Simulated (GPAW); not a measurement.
## Property calculation, with input and output: InF$_{2}$

System: InF$_{2}$, multiplicity 2.
Method: PBE/real-space grid, UKS, scalar-relativistic datasets (GPAW 26.7.0).

The geometry comes from this level: GFN2-xTB.

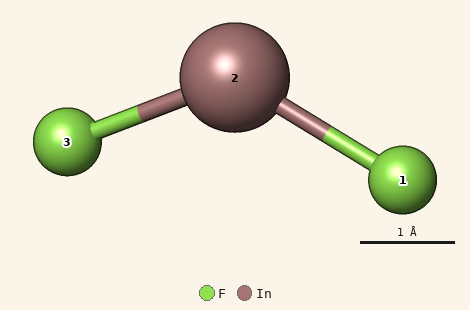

Fig. 1: The structure as given in the input (ball-and-stick view, seen at a tilt; atoms are numbered from 1 in the order of the input). Sticks mark near contacts.

Results in brief:

```tsv
quantity	value
outcome	converged
energy relative to the program's reference atoms	−10.7074 eV
largest force	1.668 eV/Å
dipole moment	3.09 D
hardware	1 thread of Intel Xeon (Granite Rapids), 12 GiB of memory available, shared host
wall time	37 s
peak memory	0.75 GiB
```

Input (f2in_sp.py):
```python
import numpy as np
from ase.io import read
from ase.units import Debye
from gpaw import GPAW

# Geometry
mol = read('f2in.xyz')
mol.center(vacuum=4.5)
mol.set_initial_magnetic_moments([0.333333, 0.333333, 0.333333])

# Calculator
calc = GPAW(mode='fd',
            h=0.18,
            xc='PBE',
            occupations={'name': 'fermi-dirac', 'width': 0.01, 'fixmagmom': True},
            maxiter=100,
            symmetry='off',
            txt='f2in.txt')
mol.calc = calc

energy = mol.get_potential_energy()
print(f'Energy = {energy:.5f} eV')
forces = mol.get_forces()
print('Forces (eV/Ang)')
for symbol, f in zip(mol.symbols, forces):
    print(f'{symbol:2} {f[0]:9.4f} {f[1]:9.4f} {f[2]:9.4f}')
dipole = mol.get_dipole_moment() / Debye
print(f'Dipole                  {np.linalg.norm(dipole):.3f} D')
print('Moments:', mol.get_magnetic_moments().round(3))
```

File f2in.xyz:
```
3

F      0.809810     1.645580     0.611480
In    -0.520140     0.230220    -0.253860
F     -0.289660    -1.875800    -0.357620
```

Launched with:
```bash
python f2in_sp.py
```

The program's output:
```
Energy = -10.70743 eV
Forces (eV/Ang)
F    -0.9967   -1.1447   -0.6917
In    1.0062   -0.4319    0.4921
F    -0.2313    1.6065    0.2178
Dipole                  3.091 D
Moments: [0.159 0.209 0.158]
```
